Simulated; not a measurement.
# Structure: Puckered GeSe bilayer

Puckered GeSe bilayer; a = 4.316 Å and b = 3.930 Å in the plane. This is the relaxed structure, by PBE with D3(BJ) dispersion.

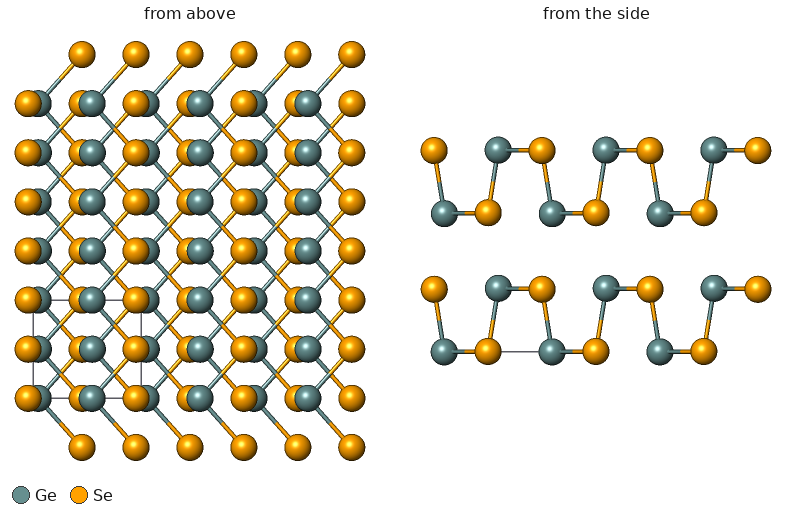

Two layers lie on one another. The gap between them, from the highest nuclei of one to the lowest of the next, measures 2.98 Å, and no bonds cross it. The closest atoms on its two sides are 3.63 Å apart. Each Ge has three Se neighbours, 2.54–2.63 Å away.

Run time: 6.7 min on 4 threads of Arm Neoverse V1, shared host (cell relaxation, PBE-D3(BJ), GeSe, 8 atoms, k-mesh 8×8×1, cutoff 420 eV).
